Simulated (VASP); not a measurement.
# CdTe (F-43m): a series in uniaxial stress along [001]

Wanted: the response of CdTe to uniaxial stress along [001], as a table, with a fit that predicts a row left out.

Method: LDA; plane waves and PAW (Cd, Te), in the first sound run; inputs show where later runs differ, in VASP 6.6.1.

## Step 1: The structure

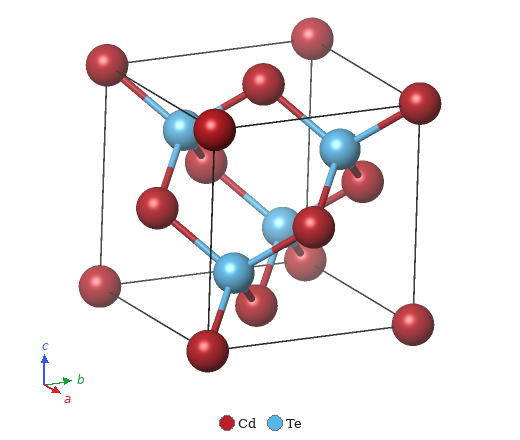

Start, viewed slightly off an axis; cadmium red, tellurium blue. This picture shows the conventional cell, with its axes. Bonds to atoms that aren't drawn are left out. Some periodic images of atoms are drawn too.

Coordinates:

```cif
data_structure
_symmetry_space_group_name_H-M 'F-43m'
_symmetry_Int_Tables_number 216
_cell_length_a 6.4810
_cell_length_b 6.4810
_cell_length_c 6.4810
_cell_angle_alpha 90.000
_cell_angle_beta 90.000
_cell_angle_gamma 90.000
_cell_volume 272.22
loop_
_atom_site_label
_atom_site_type_symbol
_atom_site_symmetry_multiplicity
_atom_site_Wyckoff_symbol
_atom_site_fract_x
_atom_site_fract_y
_atom_site_fract_z
_atom_site_occupancy
Cd1 Cd 4 a 0.00000 0.00000 0.00000 1
Te1 Te 4 d 0.25000 0.25000 0.75000 1
```

## Step 2: Relax the crystal, LDA

The series starts from the cell that this level prefers, so that zero strain is near zero stress.

This step took 2 runs in a row; the last is shown.

Level: LDA; plane waves and PAW (Cd, Te).

File INCAR:

```
SYSTEM = CdTe
PREC = Accurate
ENCUT = 450
EDIFF = 1E-07
NELM = 120
ISMEAR = 0
SIGMA = 0.02
LREAL = .FALSE.
ALGO = Normal
GGA = CA
NBANDS = 15
LASPH = .TRUE.
LORBIT = 11
LWAVE = .FALSE.
LCHARG = .FALSE.
KPAR = 16
IBRION = 2
NSW = 40
ISIF = 3
EDIFFG = -0.005
POTIM = 0.4
```

File POSCAR:

```
CdTe
1.0
    0.0000000000      3.2089821091      3.2089821091
    3.2089821091      0.0000000000      3.2089821091
    3.2089821091      3.2089821091      0.0000000000
Cd Te
1 1
Direct
    0.0000000000      0.0000000000      0.0000000000
    0.2500000000      0.2500000000      0.2500000000
```

File KPOINTS:

```
Automatic mesh
0
Gamma
8 8 8
0 0 0
```

The projector-augmented-wave data sets are Cd and Te (LDA family, release 64).

Started as:

```bash
> mpirun -np 16 vasp_std
```

Output:

```text
[banner, memory and clock lines left out]
running   16 mpi-ranks, on    1 nodes
[...]
|                                                                             |
|           W    W    AA    RRRRR   N    N  II  N    N   GGGG   !!!           |
|           W    W   A  A   R    R  NN   N  II  NN   N  G    G  !!!           |
|           W    W  A    A  R    R  N N  N  II  N N  N  G       !!!           |
|           W WW W  AAAAAA  RRRRR   N  N N  II  N  N N  G  GGG   !            |
|           WW  WW  A    A  R   R   N   NN  II  N   NN  G    G                |
|           W    W  A    A  R    R  N    N  II  N    N   GGGG   !!!           |
|                                                                             |
|     For optimal performance we recommend to set                             |
|       NCORE = 2 up to number-of-cores-per-socket                            |
|     NCORE specifies how many cores store one orbital (NPAR=cpu/NCORE).      |
|     This setting can greatly improve the performance of VASP for DFT.       |
[...]
DAV:   4    -0.629292908154E+01   -0.35194E-01   -0.35191E-01  1298   0.418E+00
[...]
DAV:  11    -0.605062394989E+01   -0.39073E-05   -0.20771E-05  1089   0.409E-02    0.319E-02
DAV:  12    -0.605062297955E+01    0.97034E-06   -0.21116E-06   998   0.121E-02    0.158E-02
DAV:  13    -0.605062291535E+01    0.64203E-07   -0.55036E-07  1017   0.340E-03
   1 F= -.60506229E+01 E0= -.60506229E+01  d E =-.605062E+01
[...]
N       E                     dE             d eps       ncg     rms          rms(c)
DAV:   1    -0.605075524936E+01   -0.13227E-03   -0.24533E-03  1038   0.600E-01    0.856E-02
DAV:   2    -0.605063910093E+01    0.11615E-03   -0.29544E-04  1003   0.256E-01    0.277E-02
DAV:   3    -0.605062797634E+01    0.11125E-04   -0.24067E-05  1017   0.491E-02    0.231E-02
DAV:   4    -0.605062611640E+01    0.18599E-05   -0.28907E-06   989   0.124E-02    0.382E-03
DAV:   5    -0.605062602084E+01    0.95560E-07   -0.28256E-07   946   0.684E-03
   2 F= -.60506260E+01 E0= -.60506260E+01  d E =-.310550E-05
 trial-energy change:   -0.000003  1 .order   -0.000004   -0.000013    0.000004
 step:   0.6571(harm=  0.7447)  dis= 0.00000  next Energy=    -6.050627 (dE=-0.391E-05)
 reached required accuracy - stopping structural energy minimisation
```

Wall time 3.4 s (16 MPI ranks of Intel Xeon 6975P-C (Granite Rapids), shared host); peak memory 3 GiB.

Lines that name or quote the potential files are left out of all logs, and their timing lines are given in words.

OUTCAR, selected parts (step 2):

```text
  Total        0.0051086      0.0051086      0.0051086      0.0000000     -0.0000000     -0.0000000
  in kB        0.1239534      0.1239534      0.1239534      0.0000000     -0.0000000     -0.0000000
  external PRESSURE =       0.1239534 kB  Pullay stress =       0.0000000 kB

 POSITION                                       TOTAL-FORCE (eV/Angst)
 -----------------------------------------------------------------------------------
      0.00000      0.00000      0.00000         0.000000     -0.000000     -0.000000
      1.60403      1.60403      1.60403        -0.000000      0.000000      0.000000
 -----------------------------------------------------------------------------------
    total drift:                                0.000000      0.000000      0.000000

  FREE ENERGIE OF THE ION-ELECTRON SYSTEM (eV)
  ---------------------------------------------------
  free  energy   TOTEN  =        -6.0506260208 eV

  energy  without entropy=       -6.0506260208  energy(sigma->0) =       -6.05062602

 reached required accuracy - stopping structural energy minimisation

[... 3 further parts left out ...]
[key lines of the parts left out:]
E-fermi :   2.5537
```

This run gave:

* energy(sigma→0) of the program: -6.0506 eV
* stress, compression positive: xx, yy, zz 0.01, 0.01, 0.01 GPa
* volume: 66.032 Å³
* ionic steps: 2

## Step 3: Strain across the axis, LDA

One member in full: the axis is strained by -1 %, and the two directions across it are strained alike until their mean stress is under 0.012 GPa or five steps are spent.

This step took 3 runs, each at a new trial strain with the atoms of the one before; the last is shown.

Level: LDA; plane waves and PAW (Cd, Te); cell typed or built by script.

Edit INCAR of step 2 so:

```diff
@@ -15,7 +15,7 @@
 LCHARG = .FALSE.
-KPAR = 16
-IBRION = 2
-NSW = 40
-ISIF = 3
-EDIFFG = -0.005
-POTIM = 0.4
+KPAR = 4
+IBRION = 1
+NSW = 25
+ISIF = 2
+EDIFFG = -0.004
+POTIM = 0.3
```

File POSCAR:

```
CdTe
1.0
    0.0000000000      3.2213270460      3.1759786980
    3.2213270460      0.0000000000      3.1759786980
    3.2213270460      3.2213270460      0.0000000000
Cd Te
1 1
Direct
    0.0000000000      0.0000000000      0.0000000000
    0.2500000000      0.2500000000      0.2500000000
```

KPOINTS is that of step 2.

Started as:

```bash
> mpirun -np 4 vasp_std
```

Output:

```text
[banner, memory and clock lines left out]
running    4 mpi-ranks, on    1 nodes
[...]
LDA part: xc-table for (Slater(with rela. corr.)+CA(PZ))
 , standard interpolation
 POSCAR, INCAR and KPOINTS ok, starting setup
[...]
entering main loop
       N       E                     dE             d eps       ncg     rms          rms(c)
DAV:   1     0.945248098036E+02    0.94525E+02   -0.77721E+03  1794   0.930E+02
DAV:   2    -0.283294299004E+01   -0.97358E+02   -0.92815E+02  2127   0.240E+02
DAV:   3    -0.625860518685E+01   -0.34257E+01   -0.34211E+01  2127   0.473E+01
DAV:   4    -0.629239909052E+01   -0.33794E-01   -0.33793E-01  2731   0.412E+00
[...]
DAV:  11    -0.604995039460E+01   -0.38299E-05   -0.21261E-05  2313   0.421E-02    0.318E-02
DAV:  12    -0.604994942106E+01    0.97354E-06   -0.21342E-06  2046   0.126E-02    0.157E-02
DAV:  13    -0.604994935272E+01    0.68341E-07   -0.56463E-07  2176   0.355E-03
   1 F= -.60499494E+01 E0= -.60499494E+01  d E =-.604995E+01
 BRION: g(F)=  0.130E-46 g(S)=  0.000E+00
 reached required accuracy - stopping structural energy minimisation
```

Run time: 6.6 s. Hardware: 4 MPI ranks; peak memory 0.71 GiB; 24 s of CPU time.

From OUTCAR (step 3):

```text
  Total       -0.0003334     -0.0003334      0.1034932      0.0000000      0.0000000      0.0000000
  in kB       -0.0081032     -0.0081032      2.5156203      0.0000000      0.0000000      0.0000000
  external PRESSURE =       0.8331380 kB  Pullay stress =       0.0000000 kB

 POSITION                                       TOTAL-FORCE (eV/Angst)
 -----------------------------------------------------------------------------------
      0.00000      0.00000      0.00000         0.000000      0.000000      0.000000
      1.61066      1.61066      1.58799        -0.000000     -0.000000     -0.000000
 -----------------------------------------------------------------------------------
    total drift:                                0.000000      0.000000     -0.000000

  FREE ENERGIE OF THE ION-ELECTRON SYSTEM (eV)
  ---------------------------------------------------
  free  energy   TOTEN  =        -6.0499493527 eV

  energy  without entropy=       -6.0499493527  energy(sigma->0) =       -6.04994935

[... 1 part as in an earlier step ...]

[... 3 further parts left out ...]
[key lines of the parts left out:]
E-fermi :   2.5975
```

This run gave:

| Quantity | Value |
| --- | --- |
| energy(sigma→0) of the program | -6.0499 eV |
| stress, compression positive | xx, yy, zz 0.00, 0.00, 0.25 GPa |
| ionic steps | 1 |

## Step 4: Band edges, HSE06

Short lines in KPOINTS_OPT sample the zone centre along and across the axis, for masses, and the other valleys.

Level: HSE06; plane waves and PAW (Cd, Te); cell typed or built by script.

File INCAR:

```
SYSTEM = CdTe
PREC = Accurate
ENCUT = 450
EDIFF = 1E-06
NELM = 100
ISMEAR = 0
SIGMA = 0.02
LREAL = .FALSE.
ALGO = Normal
LHFCALC = .TRUE.
AEXX = 0.25
GGA = PE
HFSCREEN = 0.2
LASPH = .TRUE.
NBANDS = 14
PRECFOCK = Fast
LWAVE = .FALSE.
LCHARG = .FALSE.
KPAR = 4
```

POSCAR is that of step 3.

File KPOINTS:

```
Automatic mesh
0
Gamma
4 4 4
0 0 0
```

File KPOINTS_OPT:

```
Line mode
6
Line-mode
Reciprocal
  0.00000000   0.00000000   0.00000000
  0.02527364   0.02527364   0.00000000

  0.00000000   0.00000000   0.00000000
 -0.00000000  -0.02563451  -0.02563451

  0.31000000   0.31000000   0.00000000
  0.50000000   0.50000000   0.00000000

  0.00000000   0.31000000   0.31000000
  0.00000000   0.50000000   0.50000000

  0.45000000   0.45000000   0.45000000
  0.50000000   0.50000000   0.50000000

  0.45000000   0.00000000   0.00000000
  0.50000000   0.00000000   0.00000000

  0.42500000   0.42500000   0.00000000
  0.42500000   0.45063451   0.02563451

  0.50000000   0.50000000   0.50000000
  0.48187367   0.51812633   0.50000000
```

Started as:

```bash
> mpirun -np 4 vasp_std
```

Output:

```text
[banner, memory and clock lines left out]
running    4 mpi-ranks, on    1 nodes
[...]
|                                                                             |
|               ----> ADVICE to this user running VASP <----                  |
|                                                                             |
|     You enforced a specific xc type in the INCAR file but a different       |
|     [... a line on the potential file left out ...]
|     I HOPE YOU KNOW WHAT YOU ARE DOING!                                     |
|                                                                             |

 LDA part: xc-table for (Slater+PW92), standard interpolation
 found WAVECAR, reading the header
 POSCAR, INCAR and KPOINTS ok, starting setup
[...]
reading WAVECAR
 the WAVECAR file was read successfully
 initial charge from wavefunction
 entering main loop
       N       E                     dE             d eps       ncg     rms          rms(c)
DAV:   1    -0.599417638088E+01   -0.59942E+01   -0.18828E+00   364   0.139E+01    0.104E+01
DAV:   2    -0.598996264918E+01    0.42137E-02   -0.11172E-01   382   0.471E+00    0.684E+00
DAV:   3    -0.598580668241E+01    0.41560E-02   -0.16240E-02   424   0.168E+00    0.423E+00
DAV:   4    -0.598512446725E+01    0.68222E-03   -0.17456E-03   400   0.412E-01    0.253E+00
DAV:   5    -0.598495962645E+01    0.16484E-03   -0.29003E-04   388   0.130E-01    0.153E+00
DAV:   6    -0.598493415245E+01    0.25474E-04   -0.64095E-05   400   0.597E-02    0.927E-01
DAV:   7    -0.598492998852E+01    0.41639E-05   -0.81967E-06   382   0.243E-02    0.556E-01
DAV:   8    -0.598493017434E+01   -0.18583E-06   -0.22564E-06   358   0.133E-02
   1 F= -.59849302E+01 E0= -.59849302E+01  d E =-.145346E-14
 Start KPOINTS_OPT (optional k-point list driver)
k-point batch [1-13\48]
       N       E                     dE             ncg
DAV:   1     0.765863483951E+03   -0.63602E+02      364
DAV:   2    -0.938119944902E+03   -0.17040E+04      406
DAV:   3    -0.105819162671E+04   -0.12007E+03      400
DAV:   4    -0.106079832593E+04   -0.26067E+01      510
DAV:   5    -0.106081490232E+04   -0.16576E-01      400
DAV:   6    -0.106081506379E+04   -0.16147E-03      474
DAV:   7    -0.106081506555E+04   -0.17615E-05      292
DAV:   8    -0.106081506559E+04   -0.39258E-07      272
[...]
k-point batch [40-48\48]
       N       E                     dE             ncg
DAV:   1     0.250596277128E+04   -0.42119E+04      252
DAV:   2     0.136449462290E+04   -0.11415E+04      270
DAV:   3     0.130257986783E+04   -0.61915E+02      324
DAV:   4     0.130158068795E+04   -0.99918E+00      378
DAV:   5     0.130157454706E+04   -0.61409E-02      306
DAV:   6     0.130157450848E+04   -0.38583E-04      372
DAV:   7     0.130157450805E+04   -0.43034E-06      198
```

The job ended after 2.7 min (4 MPI ranks; peak memory 1.2 GiB; 11 min of CPU time).

OUTCAR, selected parts (step 4):

```text
  LATTYP: Found a body centered tetragonal cell.
 ALAT       =     4.5556443973
 C/A-ratio  =     1.3943049198

 Subroutine GETGRP returns: Found  8 space group operations
 (whereof  8 operations were pure point group operations)

The static configuration has the point symmetry D_2d.

 Found     13 irreducible k-points:

   k-points           NKPTS =     13   k-points in BZ     NKDIM =     64   number of bands    NBANDS=     14

   dimension x,y,z NGX =    32 NGY =   32 NGZ =   32
   dimension x,y,z NGXF=    64 NGYF=   64 NGZF=   64

   ENCUT  =  450.0 eV  33.07 Ry    5.75 a.u.   7.82  7.82  7.88*2*pi/ulx,y,z

   NELECT =      18.0000    total number of electrons

  exchange ACFDT corr.  =         0.00000000  see jH, gK, PRB 81, 115126

 E-fermi :   2.3617

 k-point     1 :       0.0000    0.0000    0.0000
  band No.  band energies     occupation
    ...
      5      -7.2102      2.00000
      6      -7.2083      2.00000
      7       2.2118      2.00000
      8       2.2118      2.00000
      9       2.2606      2.00000
     10       3.9148      0.00000
     11       7.7004      0.00000
     12       7.7007      0.00000
     13       7.7007      0.00000
     14      10.8274      0.00000

 k-point     2 :       0.2500    0.0000    0.0000
  band No.  band energies     occupation
    ...
      5      -7.2099      2.00000
      6      -7.2092      2.00000
      7      -0.7224      2.00000
      8       1.7175      2.00000
      9       1.7744      2.00000
     10       5.1142      0.00000
     11       8.2746      0.00000
     12       8.3104      0.00000
     13       8.5868      0.00000
     14      11.4931      0.00000

 POSITION                                       TOTAL-FORCE (eV/Angst)
 -----------------------------------------------------------------------------------
      0.00000      0.00000      0.00000         0.000000      0.000000      0.000000
      1.61066      1.61066      1.58799        -0.000000      0.000000     -0.000000
 -----------------------------------------------------------------------------------
    total drift:                               -0.000001     -0.000001     -0.000010

  FREE ENERGIE OF THE ION-ELECTRON SYSTEM (eV)
  ---------------------------------------------------
  free  energy   TOTEN  =        -5.9849301743 eV

  energy  without entropy=       -5.9849301743  energy(sigma->0) =       -5.98493017

[... 1 part as in an earlier step ...]

[... 7 further parts left out ...]
```

Numbers from this step:

```
energy(sigma→0) of the program : -5.9849 eV
```

## Step 5: The table

Hybrid runs start from orbitals of a short LDA run, not shown.

Runs beyond LDA use the data sets made with LDA; this shifts their levels slightly, and their total energies have another zero.

The other members went through these steps as far as the tables show, with the same cutoff and, step by step, the same mesh; 42 runs are not shown. The session took 1.8 core hours (wall time by ranks) on a shared machine.

| strain along the axis (%) | strain across the axis (%) | stress along the axis, tension positive (GPa) | energy above the unstrained row (meV/atom) | gap on the mesh, LDA (eV) |
| --- | --- | --- | --- | --- |
| -2.000 | 0.829 | -0.486 | 1.121 | 0.592 |
| -1.500 | 0.620 | -0.371 | 0.650 | 0.605 |
| -1.000 | 0.414 | -0.252 | 0.315 | 0.618 |
| -0.500 | 0.208 | -0.128 | 0.090 | 0.631 |
| 0 | 0.000 | -0.003 | 0.000 | 0.644 |
| 0.500 | -0.199 | 0.131 | 0.049 | 0.633 |
| 1.000 | -0.401 | 0.267 | 0.230 | 0.621 |
| 1.500 | -0.601 | 0.404 | 0.542 | 0.609 |
| 2.000 | -0.800 | 0.546 | 1.008 | 0.597 |

Slopes at zero strain, from cubics through all rows: strain ratio -0.407, stress over strain 26 GPa.

[end of part 1 of 2]

[Lines on the potential files, build, host, timing and source positions are cut from VASP's logs without a mark.]

[Logs are printed without paths, hosts, clocks, repeated set-up lines and the standing remarks that a program may print on its own settings, such as how far it seeks lower states.]

[Hosts, paths, dates, database ids (printed as entryN), source tags and the programs' standing remarks are cut or masked in the printed files.]

[In band tables of VASP the shares of atoms and orbitals are scaled to a sum of 1 inside the atoms' spheres.]
